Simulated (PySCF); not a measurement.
Single-point calculation, with input and output: AlNH$_{2}$Cl$_{2}$

AlNH$_{2}$Cl$_{2}$, computed with RPA (B3LYP)/pc-2, RKS (PySCF 2.14.0).

The geometry comes from this level: PBE0-D4/def2-TZVP.

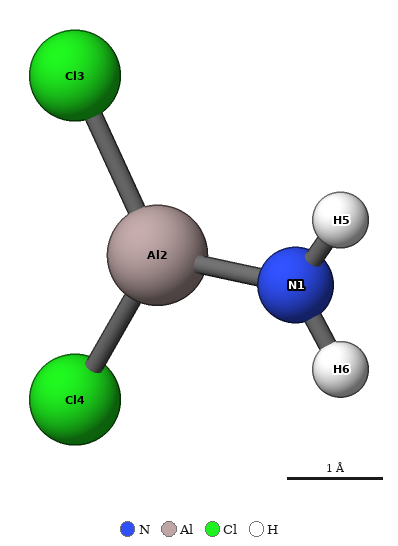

**Figure 1.** The structure (ball-and-stick view, seen at a tilt; atoms are numbered from 1 in the order of the input). Sticks mark near contacts. Bond lengths as drawn: Al–Cl 2.08 Å, Al–N 1.75 Å and H–N 1.01 Å.

**Input (run.py)**
```python
from pyscf import gto, dft
from pyscf.gw.rpa import RPA

molecule = gto.M(
    atom='''
N       -0.150800       1.005400      -0.089000
Al       0.116500      -0.715300       0.048700
Cl       1.566400      -1.444300       1.352800
Cl      -1.014300      -2.040600      -1.091200
H        0.356900       1.702800       0.429400
H       -0.832500       1.427900      -0.697000
''',
    verbose=3,
    max_memory=1860,
    basis='pc-2',
)

mf = dft.RKS(molecule, xc='b3lyp')
mf.conv_tol = 1e-10
mf.grids.level = 4
mf.kernel()
if not mf.converged:
    mf = mf.newton().run(mf.mo_coeff, mf.mo_occ)

rpa = RPA(mf, frozen=16)
rpa.kernel()
e_exx = mf.to_hf().energy_tot(mf.make_rdm1())
etot = e_exx + rpa.e_corr
print(f'total energy: {etot:.8f} hartree')
```

Launched with:
```bash
OMP_NUM_THREADS=1 python run.py
```

**What the program printed**
```
converged SCF energy = -1219.11745518418

WARN: Even tempered Gaussians are generated as DF auxbasis for  H Cl Al N

E(RPA) = -1217.71621447875  E_corr = -0.952826750398824  E_hf = -1216.76338772835
total energy: -1217.71622635 hartree
```

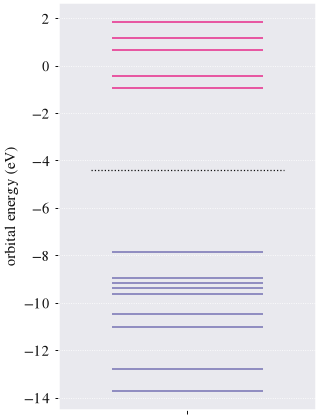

**Figure 2.** Orbital energies near the frontier (SCF reference); the dotted line parts filled from empty levels, and levels within 0.02 eV of each other stand side by side. Highest filled −7.87 eV, lowest empty −0.94 eV, 6.93 eV apart.

**Summary**

| quantity | value |
| --- | --- |
| outcome | converged |
| total energy | −1217.716226 hartree |
| SCF energy | −1219.117455 hartree |
| correlation energy | −0.952827 hartree |
| basis functions | 160 |
| HOMO of the SCF reference | −7.87 eV |
| LUMO of the SCF reference | −0.94 eV |
| hardware | 1 thread of Arm Neoverse V2, 24 GiB of memory available, shared host |
| wall time | 42 s |
| peak memory | 1.2 GiB |
